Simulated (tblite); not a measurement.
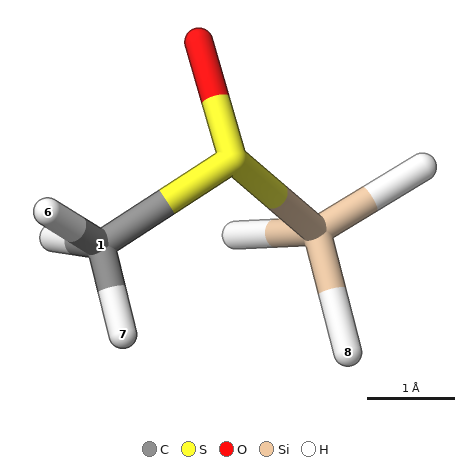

**Figure 1.** The starting structure (stick view, seen at a tilt; atoms are numbered from 1 in the order of the input). Bond lengths as drawn: C–H 1.08 to 1.10 Å, C–S 1.82 Å, H–Si 1.47 to 1.50 Å, O–S 1.50 Å and S–Si 2.13 Å.

## Geometry relaxation, with input and output: CH6OSSi

- system: CH6OSSi
- method: GFN2-xTB geometry optimisation, gas phase (tblite 0.8.0)

**Input file**
```
{"job": {"xc": "GFN2-xTB", "basis": "xTB", "kind": "relax"}, "charge": 0, "multiplicity": 1}
C      1.499200    -0.379300     0.088600
S      0.365500     0.806400    -0.710100
O      0.415200     2.063200     0.111000
Si    -1.532600     0.005900    -0.158700
H      1.294100    -0.431500     1.171100
H      2.511500    -0.034600    -0.070900
H      1.372900    -1.360000    -0.369100
H     -1.686300    -1.313800    -0.819300
H     -2.633600     0.886600    -0.587000
H     -1.596900    -0.238300     1.321800
```

The first line tells a small driver script what to run in tblite; the rest is the geometry in Å.

Machine: 1 CPU thread, shared host.

Run as:
```bash
OMP_NUM_THREADS=1 python <driver script> task.json out
```

**The program's output**
```
step      E/eV     max force
  0    -386.79329    2.432
  1    -386.90644    1.157
  2    -386.93743    0.275
  3    -386.94081    0.193
  4    -386.94406    0.176
  5    -386.94682    0.160
  6    -386.94852    0.116
  7    -386.94946    0.079
  8    -386.95006    0.091
  9    -386.95066    0.079
 10    -386.95133    0.105
 11    -386.95195    0.104
 12    -386.95245    0.070
 13    -386.95282    0.052
 14    -386.95308    0.046
 15    -386.95326    0.036
 16    -386.95341    0.040
 17    -386.95357    0.039
 18    -386.95375    0.039
 19    -386.95392    0.045
 20    -386.95406    0.036
 21    -386.95418    0.029
 22    -386.95428    0.028
 23    -386.95440    0.039
 24    -386.95450    0.034
 25    -386.95458    0.027
 26    -386.95464    0.028
 27    -386.95470    0.029
 28    -386.95479    0.039
 29    -386.95488    0.035
 30    -386.95495    0.019
 31    -386.95498    0.013
 32    -386.95500    0.013
 33    -386.95502    0.014
 34    -386.95504    0.014
 35    -386.95506    0.011
 36    -386.95507    0.008
 37    -386.95507    0.008
 38    -386.95508    0.008
 39    -386.95509    0.007
 40    -386.95509    0.006
 41    -386.95510    0.006
 42    -386.95510    0.005
 43    -386.95510    0.005
 44    -386.95510    0.002
```

**Trajectory as extended XYZ (Å, eV, eV/Å), 12 frames, from step=0 to step=44**
```
10
Properties=species:S:1:pos:R:3:forces:R:3 step=0 energy=-386.79329
C     1.4992   -0.3793    0.0886   -0.1310  -0.5680   0.7250
S     0.3655    0.8064   -0.7101    1.1030   1.4510  -0.4310
O     0.4152    2.0632    0.1110   -0.0560  -0.5740  -0.3210
Si   -1.5326    0.0059   -0.1587   -1.8760  -1.1470   1.0380
H     1.2941   -0.4315    1.1711    0.1160   0.0350  -0.4940
H     2.5115   -0.0346   -0.0709    0.1050   0.1210  -0.0180
H     1.3729   -1.3600   -0.3691   -0.0530   0.1390   0.0300
H    -1.6863   -1.3138   -0.8193    0.2310   0.3880   0.0640
H    -2.6336    0.8866   -0.5870    0.4560  -0.0670   0.0710
H    -1.5969   -0.2383    1.3218    0.1040   0.2210  -0.6630
10
Properties=species:S:1:pos:R:3:forces:R:3 step=4 energy=-386.94406
C     1.5020   -0.3900    0.0989   -0.0570   0.0210   0.0030
S     0.3899    0.8400   -0.7333   -0.1270  -0.0550   0.0590
O     0.4171    2.0603    0.1095    0.0200   0.0270  -0.0140
Si   -1.5966   -0.0369   -0.1280    0.0690  -0.0260  -0.0130
H     1.2952   -0.4308    1.1644   -0.0130   0.0170  -0.0730
H     2.5137   -0.0339   -0.0662    0.0380  -0.0230   0.0370
H     1.3663   -1.3585   -0.3693   -0.0420   0.0220  -0.0040
H    -1.6732   -1.3089   -0.8248    0.0660  -0.1230  -0.1070
H    -2.6144    0.8907   -0.5843    0.0220   0.0970  -0.0060
H    -1.5913   -0.2274    1.3106    0.0240   0.0420   0.1180
10
Properties=species:S:1:pos:R:3:forces:R:3 step=8 energy=-386.95006
C     1.4977   -0.3868    0.0952   -0.0120  -0.0020  -0.0010
S     0.3760    0.8378   -0.7285    0.0260  -0.0010  -0.0120
O     0.4194    2.0634    0.1063   -0.0350  -0.0110  -0.0110
Si   -1.6005   -0.0506   -0.1238    0.0070  -0.0150   0.0150
H     1.2908   -0.4278    1.1580   -0.0400   0.0060   0.0270
H     2.5154   -0.0386   -0.0595   -0.0350  -0.0040  -0.0200
H     1.3571   -1.3550   -0.3710   -0.0250   0.0060  -0.0220
H    -1.6583   -1.3235   -0.8410    0.0440   0.0520   0.0210
H    -2.6020    0.9038   -0.5826    0.0770  -0.0370   0.0320
H    -1.5867   -0.2180    1.3245   -0.0070   0.0070  -0.0300
10
Properties=species:S:1:pos:R:3:forces:R:3 step=12 energy=-386.95245
C     1.4900   -0.3869    0.0958   -0.0120  -0.0100   0.0040
S     0.3733    0.8350   -0.7293    0.0140   0.0430  -0.0540
O     0.4105    2.0629    0.1020   -0.0200   0.0100   0.0050
Si   -1.5919   -0.0580   -0.1186    0.0450   0.0270  -0.0040
H     1.2781   -0.4250    1.1584   -0.0070  -0.0180   0.0000
H     2.5075   -0.0422   -0.0614    0.0030   0.0010   0.0060
H     1.3452   -1.3511   -0.3770   -0.0200  -0.0180   0.0110
H    -1.6385   -1.3207   -0.8448    0.0220  -0.0340  -0.0020
H    -2.5790    0.9034   -0.5746   -0.0310   0.0280  -0.0140
H    -1.5863   -0.2129    1.3269    0.0060  -0.0280   0.0480
10
Properties=species:S:1:pos:R:3:forces:R:3 step=16 energy=-386.95341
C     1.4853   -0.3876    0.0952   -0.0030   0.0090  -0.0150
S     0.3757    0.8401   -0.7360   -0.0030   0.0030   0.0220
O     0.4038    2.0649    0.1005    0.0060   0.0200  -0.0070
Si   -1.5835   -0.0568   -0.1170   -0.0260  -0.0020  -0.0060
H     1.2715   -0.4267    1.1577   -0.0090  -0.0010  -0.0140
H     2.5037   -0.0446   -0.0607    0.0030  -0.0190   0.0130
H     1.3372   -1.3521   -0.3770   -0.0100   0.0000   0.0070
H    -1.6267   -1.3226   -0.8444    0.0170   0.0140   0.0270
H    -2.5736    0.9057   -0.5730    0.0040  -0.0130   0.0040
H    -1.5845   -0.2156    1.3321    0.0220  -0.0110  -0.0310
10
Properties=species:S:1:pos:R:3:forces:R:3 step=20 energy=-386.95406
C     1.4803   -0.3867    0.0923    0.0010  -0.0090   0.0240
S     0.3756    0.8459   -0.7367   -0.0110   0.0060  -0.0090
O     0.4005    2.0723    0.0977    0.0210  -0.0010   0.0030
Si   -1.5811   -0.0552   -0.1172    0.0090   0.0030  -0.0060
H     1.2636   -0.4282    1.1533   -0.0140   0.0140   0.0300
H     2.5021   -0.0520   -0.0567    0.0060  -0.0070  -0.0100
H     1.3275   -1.3525   -0.3755   -0.0080   0.0120  -0.0270
H    -1.6122   -1.3231   -0.8377    0.0020  -0.0130  -0.0040
H    -2.5711    0.9058   -0.5716   -0.0210  -0.0020  -0.0030
H    -1.5764   -0.2217    1.3295    0.0140  -0.0020   0.0040
10
Properties=species:S:1:pos:R:3:forces:R:3 step=24 energy=-386.95450
C     1.4768   -0.3870    0.0946   -0.0130   0.0120  -0.0100
S     0.3756    0.8503   -0.7375    0.0330  -0.0050   0.0080
O     0.4042    2.0770    0.0963    0.0110  -0.0020   0.0000
Si   -1.5793   -0.0536   -0.1188   -0.0020  -0.0070   0.0010
H     1.2562   -0.4261    1.1559    0.0070  -0.0020  -0.0160
H     2.5013   -0.0589   -0.0557   -0.0200   0.0010   0.0090
H     1.3193   -1.3494   -0.3798   -0.0110   0.0110   0.0110
H    -1.6030   -1.3256   -0.8338   -0.0030   0.0040  -0.0100
H    -2.5749    0.9040   -0.5712   -0.0050  -0.0190   0.0050
H    -1.5673   -0.2260    1.3274    0.0040   0.0090   0.0030
10
Properties=species:S:1:pos:R:3:forces:R:3 step=28 energy=-386.95479
C     1.4719   -0.3855    0.0948    0.0090  -0.0110   0.0040
S     0.3798    0.8534   -0.7379   -0.0340   0.0150  -0.0110
O     0.4097    2.0800    0.0955    0.0100   0.0060   0.0050
Si   -1.5768   -0.0542   -0.1196    0.0190   0.0020   0.0020
H     1.2517   -0.4253    1.1554   -0.0050  -0.0040   0.0070
H     2.4975   -0.0629   -0.0532    0.0150   0.0090   0.0000
H     1.3100   -1.3457   -0.3810   -0.0080  -0.0170   0.0040
H    -1.5969   -1.3266   -0.8340   -0.0030   0.0040  -0.0100
H    -2.5782    0.8981   -0.5695   -0.0040  -0.0140   0.0030
H    -1.5599   -0.2266    1.3269    0.0010   0.0090  -0.0020
10
Properties=species:S:1:pos:R:3:forces:R:3 step=32 energy=-386.95500
C     1.4693   -0.3855    0.0947   -0.0020  -0.0010  -0.0010
S     0.3796    0.8579   -0.7389    0.0100  -0.0010   0.0080
O     0.4165    2.0832    0.0957   -0.0040   0.0060  -0.0010
Si   -1.5729   -0.0544   -0.1201   -0.0060  -0.0010   0.0020
H     1.2481   -0.4252    1.1556   -0.0050   0.0030  -0.0030
H     2.4962   -0.0646   -0.0513   -0.0050  -0.0070  -0.0070
H     1.3024   -1.3456   -0.3804    0.0110  -0.0050   0.0030
H    -1.5937   -1.3259   -0.8362    0.0060   0.0050  -0.0060
H    -2.5826    0.8898   -0.5678   -0.0050  -0.0030   0.0000
H    -1.5542   -0.2250    1.3262    0.0000   0.0030   0.0050
10
Properties=species:S:1:pos:R:3:forces:R:3 step=36 energy=-386.95507
C     1.4683   -0.3861    0.0947   -0.0010   0.0020  -0.0010
S     0.3803    0.8594   -0.7382   -0.0050  -0.0020  -0.0050
O     0.4178    2.0853    0.0957    0.0010  -0.0070   0.0010
Si   -1.5723   -0.0544   -0.1195   -0.0020   0.0020   0.0000
H     1.2457   -0.4245    1.1552    0.0040   0.0010   0.0010
H     2.4953   -0.0666   -0.0524    0.0010  -0.0020   0.0010
H     1.3021   -1.3469   -0.3795    0.0000   0.0020   0.0010
H    -1.5911   -1.3245   -0.8384    0.0060   0.0050   0.0000
H    -2.5850    0.8866   -0.5673   -0.0030   0.0000   0.0000
H    -1.5524   -0.2237    1.3271   -0.0010   0.0000   0.0000
10
Properties=species:S:1:pos:R:3:forces:R:3 step=40 energy=-386.95509
C     1.4677   -0.3860    0.0945    0.0030  -0.0050   0.0010
S     0.3799    0.8594   -0.7387    0.0010  -0.0020   0.0030
O     0.4185    2.0846    0.0960    0.0000   0.0010   0.0000
Si   -1.5726   -0.0538   -0.1192    0.0010   0.0010   0.0000
H     1.2458   -0.4240    1.1552    0.0010   0.0020  -0.0010
H     2.4951   -0.0678   -0.0525    0.0000   0.0040  -0.0010
H     1.3018   -1.3471   -0.3788   -0.0050  -0.0030  -0.0010
H    -1.5884   -1.3228   -0.8394    0.0030  -0.0020  -0.0010
H    -2.5869    0.8853   -0.5670   -0.0030   0.0020   0.0000
H    -1.5520   -0.2232    1.3274   -0.0020   0.0000  -0.0010
10
Properties=species:S:1:pos:R:3:forces:R:3 step=44 energy=-386.95510
C     1.4680   -0.3865    0.0945   -0.0010   0.0020   0.0000
S     0.3799    0.8590   -0.7385    0.0000   0.0010   0.0000
O     0.4186    2.0844    0.0960    0.0010   0.0010   0.0000
Si   -1.5727   -0.0534   -0.1192   -0.0010  -0.0010  -0.0020
H     1.2462   -0.4235    1.1552    0.0020  -0.0010   0.0010
H     2.4952   -0.0676   -0.0528   -0.0010  -0.0010  -0.0020
H     1.3012   -1.3476   -0.3786    0.0000   0.0000   0.0020
H    -1.5871   -1.3224   -0.8398    0.0010   0.0000   0.0010
H    -2.5880    0.8851   -0.5668    0.0010   0.0000   0.0010
H    -1.5524   -0.2230    1.3274   -0.0020   0.0000  -0.0010
```

**Results in brief**

| quantity | value |
| --- | --- |
| outcome | converged |
| total energy | −386.9551 eV |
| peak memory | 0.18 GiB |

Run time: the GFN2-xTB geometry optimisation behind this (10 atoms in its input) needed 0.17 s on one thread of Intel Xeon Platinum 8488C. The machine was shared with other jobs, which can slow a run.
